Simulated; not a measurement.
# Static equation of state of random alloy of the zinc-blende GaAs-InAs line, x = 0.125 (64 atoms)

The cell holds 64 atoms: 28 Ga, 32 As and 4 In. Its edges and angles: a = 11.682 Å, b = 11.693 Å, c = 11.689 Å, α = 90.0°, β = 90.0°, γ = 89.9°. It derives from GaAs (zinc-blende GaAs-InAs) and InAs, repeated 2×2×2. The starting structure: Zinc-blende GaAs-InAs: 64 atoms, 4 of 32 Ga sites given to In at random, cell and internal coordinates interpolated linearly between the end members (Vegard's rule); not relaxed, displaced by a Gaussian of 0.02 Å. Lattice constants are starting values near those of PBE.

Calculated with an electronic-structure code: Kohn-Sham DFT, PBE, PAW (set soft_2), plane waves; cutoff 420 eV, Γ point, fermi-dirac smearing of 0.05 eV. Cell and atoms were relaxed first, to V0 = 24.950 Å³ an atom at a residual P0 = 0.005 GPa. The cell was then scaled evenly, and the atoms were relaxed at each volume.

```
volume (Å³/atom)  pressure (GPa)
          22.455               ?
          23.453           2.798
          24.202           1.306
          25.699          -1.541
          26.447          -2.867
```

**Question.** Fit the third-order Birch–Murnaghan equation to the rows given and extrapolate to the withheld row.

**Working.**

Take the Eulerian strain f = ½[(V0/V)^(2/3) − 1] and the normalised pressure F = (P − P0) / [3f(1 + 2f)^(5/2)]. The third-order Birch–Murnaghan equation is then the line F = B0 + (3/2)B0(B′ − 4) f, so u = f and v = F.

| u = f | v = F (GPa) |
| --- | --- |
| 0.0210563 | 39.8754 |
| 0.0102567 | 40.1681 |
| -0.00975619 | 55.5057 |
| -0.0190505 | 55.3896 |

With n = 4: mean u = 6.2659e-4, mean v = 47.7347, Σ(u − ū)² = 0.0010051, Σ(u − ū)(v − v̄) = -0.46474. Slope b = -0.46474 / 0.0010051 = -462.38; intercept a = v̄ − b ū = 48.024.

So B0 = a = 48.0 GPa and B′ = 4 + 2b/(3a) = -2.42. At the withheld volume f = 0.03638, F = a + b f = 31.20 GPa, and P = P0 + 3f(1 + 2f)^(5/2) F.

Prediction at 22.455: 4.065 GPa. The run gave 6.144 GPa, so the fit is low by 2.1 GPa (34 % of the value).

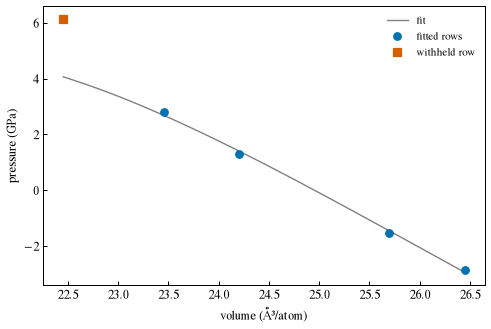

The fit, the rows that it rests on and the withheld row.

The series isn't one smooth equation of state: even a line fitted to all rows, the withheld one included, misses F by up to 17.1 %. B0 and B′ are then only the numbers of this fit, not moduli of the material. Among the rows given, the largest miss of the fit is at 23.453, by 0.11 GPa (1.2 % of the range of the table).

Limits: Static cells at zero temperature; the cell shape is held. The program notes that the SCF threshold of these relaxations is loose for the stress. Only the Γ point is sampled, in a cell whose shortest periodic width is 12 Å, which is coarse for a cell with partly filled levels.

Measured cost of this study's runs, whether or not they are used above (PBE, InGa7As8, 64 atoms, k-mesh 1×1×1, cutoff 420 eV), all on 4 threads of Arm Neoverse V2, shared host:

| run | runs | wall time |
| --- | --- | --- |
| SCF and DOS | 1 | 36 s |
| relaxation of atoms | 5 | 45 to 82 s each |

[Logs are printed without paths, hosts, clocks, repeated set-up lines and the standing remarks that a program may print on its own settings, such as how far it seeks lower states.]

[Hosts, paths, dates, database ids (printed as entryN), source tags and the programs' standing remarks are cut or masked in the printed files.]
